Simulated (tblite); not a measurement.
**CH3Cl5Si2: geometry relaxation**

CH3Cl5Si2, computed with GFN2-xTB geometry optimisation, gas phase (tblite 0.8.0).

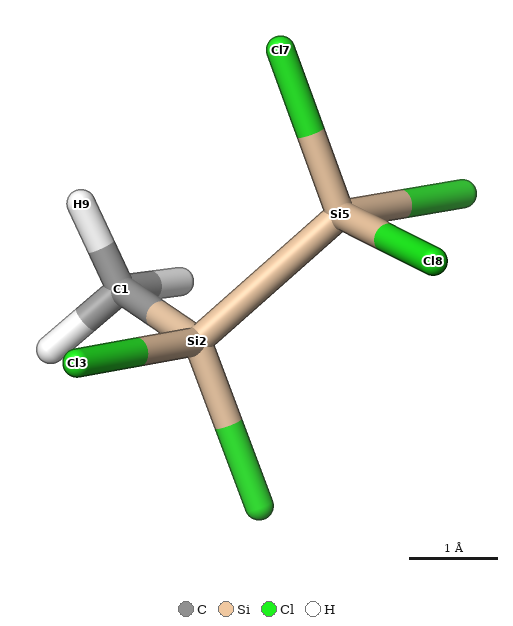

**Figure 1.** The input geometry (stick view, seen at a tilt; atoms are numbered from 1 in the order of the input). Bond lengths as drawn: Cl–Si 2.04 to 2.07 Å, C–H 1.09 to 1.10 Å, C–Si 1.83 Å and Si–Si 2.27 Å.

The input:
```
{"job": {"xc": "GFN2-xTB", "basis": "xTB", "kind": "relax"}, "charge": 0, "multiplicity": 1}
C     -1.683500     0.333400     0.167100
Si    -0.246500    -0.799900     0.076000
Cl    -0.192400    -1.937100     1.803400
Cl    -0.571900    -2.164500    -1.418200
Si     1.675100     0.375700    -0.215400
Cl     1.650300     1.488700    -1.943800
Cl     2.026200     1.731400     1.270800
Cl     3.370400    -0.764200    -0.327700
H     -1.591900     1.043000     0.997000
H     -1.802600     0.915000    -0.750000
H     -2.627900    -0.219000     0.314800
```

The first line tells a small driver script what to run in tblite; the rest is the geometry in Å.

Run on 1 CPU thread, shared host.

Command:
```bash
OMP_NUM_THREADS=1 python <driver script> task.json out
```

Log:
```
step      E/eV     max force
  0    -818.67687    2.035
  1    -818.77077    0.731
  2    -818.78928    0.262
  3    -818.79287    0.152
  4    -818.79491    0.116
  5    -818.79716    0.115
  6    -818.79881    0.127
  7    -818.79982    0.088
  8    -818.80051    0.083
  9    -818.80138    0.080
 10    -818.80245    0.097
 11    -818.80334    0.087
 12    -818.80382    0.052
 13    -818.80403    0.028
 14    -818.80403    0.028
 15    -818.80411    0.024
 16    -818.80429    0.025
 17    -818.80435    0.028
 18    -818.80444    0.021
 19    -818.80448    0.015
 20    -818.80451    0.017
 21    -818.80453    0.023
 22    -818.80455    0.022
 23    -818.80457    0.015
 24    -818.80459    0.012
 25    -818.80460    0.012
 26    -818.80461    0.012
 27    -818.80462    0.009
 28    -818.80463    0.009
 29    -818.80463    0.007
 30    -818.80464    0.006
 31    -818.80464    0.006
 32    -818.80465    0.007
 33    -818.80465    0.006
 34    -818.80466    0.005
 35    -818.80466    0.004
 36    -818.80466    0.003
```

Trajectory as extended XYZ (Å, eV, eV/Å), 12 frames, from step=0 to step=36:
```
11
Properties=species:S:1:pos:R:3:forces:R:3 step=0 energy=-818.67687
C    -1.6835    0.3334    0.1671   -1.5990   0.9530   0.1740
Si   -0.2465   -0.7999    0.0760    0.4660  -1.9680   0.2260
Cl   -0.1924   -1.9371    1.8034    0.0480   0.3420  -0.3850
Cl   -0.5719   -2.1645   -1.4182    0.1120   0.2800   0.1830
Si    1.6751    0.3757   -0.2154    1.1690   0.6190  -0.2840
Cl    1.6503    1.4887   -1.9438   -0.0880  -0.2210   0.2620
Cl    2.0262    1.7314    1.2708   -0.1310  -0.1820  -0.1090
Cl    3.3704   -0.7642   -0.3277   -0.2770   0.0980   0.0240
H    -1.5919    1.0430    0.9970   -0.0690  -0.1430  -0.2100
H    -1.8026    0.9150   -0.7500    0.0040  -0.0410   0.1530
H    -2.6279   -0.2190    0.3148    0.3660   0.2620  -0.0330
11
Properties=species:S:1:pos:R:3:forces:R:3 step=3 energy=-818.79287
C    -1.7104    0.3482    0.1697    0.0670  -0.0840  -0.0070
Si   -0.2398   -0.8505    0.0851    0.0330   0.0500   0.0110
Cl   -0.1893   -1.9267    1.7936    0.0550  -0.0030   0.0730
Cl   -0.5675   -2.1578   -1.4165    0.0400  -0.0290  -0.1010
Si    1.7127    0.3952   -0.2257    0.0730   0.0030  -0.0310
Cl    1.6460    1.4809   -1.9357   -0.0550  -0.0200  -0.0250
Cl    2.0206    1.7257    1.2691   -0.0530  -0.0050   0.0540
Cl    3.3641   -0.7633   -0.3272    0.0790  -0.0730  -0.0060
H    -1.5969    1.0442    0.9948   -0.0750   0.0320  -0.0140
H    -1.8054    0.9185   -0.7489   -0.0430   0.0400   0.0200
H    -2.6287   -0.2118    0.3159   -0.1210   0.0890   0.0240
11
Properties=species:S:1:pos:R:3:forces:R:3 step=6 energy=-818.79881
C    -1.7100    0.3427    0.1696   -0.1090   0.0630   0.0180
Si   -0.2344   -0.8531    0.0869    0.0090   0.0510  -0.0470
Cl   -0.1809   -1.9249    1.8011    0.0470   0.0130   0.0150
Cl   -0.5604   -2.1589   -1.4281    0.0560   0.0430   0.0100
Si    1.7280    0.3972   -0.2303   -0.0480  -0.0910   0.0440
Cl    1.6379    1.4772   -1.9384   -0.0210   0.0000  -0.0390
Cl    2.0124    1.7234    1.2757   -0.0260  -0.0250   0.0100
Cl    3.3739   -0.7726   -0.3279    0.0530  -0.0170  -0.0070
H    -1.6072    1.0474    0.9917    0.0020  -0.0330  -0.0240
H    -1.8109    0.9228   -0.7450    0.0130  -0.0420   0.0300
H    -2.6430   -0.1984    0.3189    0.0240   0.0390  -0.0100
11
Properties=species:S:1:pos:R:3:forces:R:3 step=9 energy=-818.80138
C    -1.7171    0.3444    0.1710    0.0400  -0.0140  -0.0030
Si   -0.2341   -0.8481    0.0842   -0.0680  -0.0080   0.0390
Cl   -0.1708   -1.9210    1.8046    0.0320   0.0500  -0.0540
Cl   -0.5496   -2.1538   -1.4323    0.0430   0.0390   0.0150
Si    1.7309    0.3882   -0.2285    0.0180  -0.0060  -0.0210
Cl    1.6315    1.4737   -1.9423   -0.0020  -0.0560   0.0510
Cl    2.0051    1.7181    1.2791   -0.0160  -0.0530  -0.0260
Cl    3.3839   -0.7780   -0.3292   -0.0150   0.0350  -0.0030
H    -1.6114    1.0473    0.9902    0.0160   0.0340   0.0530
H    -1.8125    0.9216   -0.7424   -0.0050   0.0200  -0.0530
H    -2.6505   -0.1897    0.3195   -0.0430  -0.0410   0.0020
11
Properties=species:S:1:pos:R:3:forces:R:3 step=13 energy=-818.80403
C    -1.7246    0.3478    0.1728   -0.0050   0.0110  -0.0030
Si   -0.2414   -0.8417    0.0863    0.0260   0.0090   0.0010
Cl   -0.1535   -1.9092    1.8017    0.0040  -0.0050   0.0240
Cl   -0.5299   -2.1419   -1.4356    0.0000  -0.0070  -0.0220
Si    1.7336    0.3750   -0.2294   -0.0240   0.0000  -0.0060
Cl    1.6243    1.4598   -1.9390    0.0060  -0.0230  -0.0010
Cl    1.9943    1.7028    1.2795    0.0050  -0.0170   0.0100
Cl    3.3933   -0.7779   -0.3313   -0.0100   0.0180  -0.0020
H    -1.6140    1.0505    0.9944   -0.0150   0.0020  -0.0180
H    -1.8150    0.9222   -0.7452   -0.0150   0.0120   0.0180
H    -2.6617   -0.1849    0.3200    0.0280   0.0000  -0.0010
11
Properties=species:S:1:pos:R:3:forces:R:3 step=16 energy=-818.80429
C    -1.7243    0.3483    0.1725    0.0230  -0.0080  -0.0040
Si   -0.2398   -0.8412    0.0864   -0.0160  -0.0180   0.0030
Cl   -0.1531   -1.9094    1.8035    0.0030   0.0090  -0.0020
Cl   -0.5298   -2.1423   -1.4373    0.0050   0.0120   0.0030
Si    1.7319    0.3751   -0.2298    0.0040   0.0050   0.0050
Cl    1.6248    1.4579   -1.9392    0.0020  -0.0120  -0.0120
Cl    1.9947    1.7014    1.2803    0.0010  -0.0150   0.0080
Cl    3.3925   -0.7763   -0.3314   -0.0060   0.0120  -0.0020
H    -1.6153    1.0510    0.9932   -0.0060   0.0150   0.0080
H    -1.8163    0.9234   -0.7440   -0.0110   0.0170  -0.0090
H    -2.6598   -0.1852    0.3199    0.0000  -0.0170   0.0010
11
Properties=species:S:1:pos:R:3:forces:R:3 step=19 energy=-818.80448
C    -1.7228    0.3487    0.1719   -0.0120   0.0090   0.0020
Si   -0.2396   -0.8424    0.0867   -0.0110   0.0030  -0.0010
Cl   -0.1524   -1.9086    1.8050    0.0010   0.0080  -0.0070
Cl   -0.5292   -2.1413   -1.4386    0.0040   0.0080   0.0060
Si    1.7304    0.3756   -0.2296    0.0010  -0.0010   0.0030
Cl    1.6255    1.4547   -1.9409   -0.0020  -0.0030  -0.0130
Cl    1.9952    1.6983    1.2823   -0.0010  -0.0040   0.0110
Cl    3.3913   -0.7737   -0.3318    0.0100  -0.0030  -0.0020
H    -1.6171    1.0526    0.9927    0.0040  -0.0030   0.0040
H    -1.8186    0.9259   -0.7435    0.0020  -0.0060  -0.0020
H    -2.6573   -0.1872    0.3199    0.0040  -0.0080  -0.0020
11
Properties=species:S:1:pos:R:3:forces:R:3 step=22 energy=-818.80455
C    -1.7234    0.3496    0.1720   -0.0020  -0.0040   0.0010
Si   -0.2409   -0.8420    0.0868    0.0100   0.0190  -0.0020
Cl   -0.1521   -1.9072    1.8047   -0.0010   0.0020   0.0020
Cl   -0.5285   -2.1399   -1.4384   -0.0010  -0.0010  -0.0040
Si    1.7302    0.3756   -0.2293    0.0030   0.0000  -0.0060
Cl    1.6255    1.4529   -1.9431   -0.0010  -0.0080   0.0030
Cl    1.9951    1.6966    1.2844   -0.0020  -0.0040   0.0030
Cl    3.3921   -0.7730   -0.3323    0.0030   0.0010  -0.0010
H    -1.6173    1.0529    0.9932   -0.0020  -0.0030   0.0010
H    -1.8192    0.9261   -0.7438   -0.0010  -0.0030   0.0010
H    -2.6563   -0.1889    0.3197   -0.0070   0.0020   0.0010
11
Properties=species:S:1:pos:R:3:forces:R:3 step=26 energy=-818.80461
C    -1.7243    0.3497    0.1723    0.0000  -0.0010   0.0000
Si   -0.2400   -0.8390    0.0865    0.0000  -0.0120  -0.0010
Cl   -0.1520   -1.9051    1.8046    0.0000   0.0050  -0.0020
Cl   -0.5280   -2.1383   -1.4387    0.0010   0.0060   0.0030
Si    1.7312    0.3756   -0.2298    0.0080  -0.0010   0.0030
Cl    1.6254    1.4497   -1.9445    0.0010   0.0020  -0.0020
Cl    1.9947    1.6939    1.2868   -0.0010  -0.0020  -0.0030
Cl    3.3935   -0.7722   -0.3329    0.0040  -0.0010   0.0000
H    -1.6183    1.0527    0.9937   -0.0070   0.0000  -0.0020
H    -1.8203    0.9258   -0.7437   -0.0050   0.0010   0.0030
H    -2.6566   -0.1900    0.3198   -0.0020   0.0040   0.0010
11
Properties=species:S:1:pos:R:3:forces:R:3 step=29 energy=-818.80463
C    -1.7246    0.3494    0.1724   -0.0020   0.0010   0.0000
Si   -0.2395   -0.8389    0.0863   -0.0030   0.0040   0.0000
Cl   -0.1520   -1.9039    1.8044    0.0010   0.0000   0.0050
Cl   -0.5277   -2.1373   -1.4386    0.0000  -0.0020  -0.0050
Si    1.7324    0.3753   -0.2298   -0.0030  -0.0050  -0.0010
Cl    1.6254    1.4489   -1.9450    0.0020   0.0030   0.0000
Cl    1.9944    1.6928    1.2871    0.0020   0.0030   0.0000
Cl    3.3946   -0.7721   -0.3331    0.0070  -0.0020   0.0000
H    -1.6194    1.0526    0.9938   -0.0020   0.0000   0.0000
H    -1.8212    0.9257   -0.7435   -0.0020   0.0010   0.0010
H    -2.6571   -0.1899    0.3200    0.0010  -0.0010   0.0000
11
Properties=species:S:1:pos:R:3:forces:R:3 step=32 energy=-818.80465
C    -1.7251    0.3494    0.1724   -0.0020   0.0010   0.0010
Si   -0.2397   -0.8386    0.0862   -0.0010   0.0020   0.0010
Cl   -0.1518   -1.9030    1.8050    0.0000   0.0000   0.0010
Cl   -0.5275   -2.1366   -1.4393    0.0000  -0.0010  -0.0020
Si    1.7331    0.3744   -0.2299    0.0020  -0.0010  -0.0030
Cl    1.6258    1.4487   -1.9452    0.0030  -0.0010   0.0060
Cl    1.9946    1.6924    1.2872    0.0020  -0.0010  -0.0040
Cl    3.3965   -0.7723   -0.3333   -0.0020   0.0030   0.0000
H    -1.6207    1.0525    0.9938    0.0020   0.0020   0.0030
H    -1.8224    0.9259   -0.7431   -0.0010   0.0010  -0.0030
H    -2.6574   -0.1901    0.3202   -0.0020  -0.0050   0.0000
11
Properties=species:S:1:pos:R:3:forces:R:3 step=36 energy=-818.80466
C    -1.7259    0.3496    0.1725    0.0010  -0.0010   0.0000
Si   -0.2400   -0.8382    0.0862    0.0000   0.0010  -0.0010
Cl   -0.1517   -1.9021    1.8055   -0.0010   0.0010  -0.0020
Cl   -0.5274   -2.1361   -1.4398   -0.0010   0.0010   0.0020
Si    1.7339    0.3736   -0.2302   -0.0020   0.0000   0.0020
Cl    1.6267    1.4485   -1.9446    0.0020   0.0010  -0.0010
Cl    1.9950    1.6918    1.2866    0.0020   0.0000  -0.0010
Cl    3.3977   -0.7721   -0.3335    0.0000   0.0000   0.0000
H    -1.6215    1.0526    0.9941   -0.0010  -0.0010  -0.0010
H    -1.8234    0.9260   -0.7431   -0.0010  -0.0010   0.0020
H    -2.6578   -0.1911    0.3203    0.0010   0.0000   0.0000
```

Key numbers:

```json
{"quantity": "outcome", "value": "converged"}
{"quantity": "total energy", "value": "−818.8047 eV"}
{"quantity": "peak memory", "value": "0.18 GiB"}
```

The GFN2-xTB geometry optimisation behind this (11 atoms in its input) needed 0.5 s of wall time on one thread of Arm Neoverse V1. The machine was shared with other jobs.
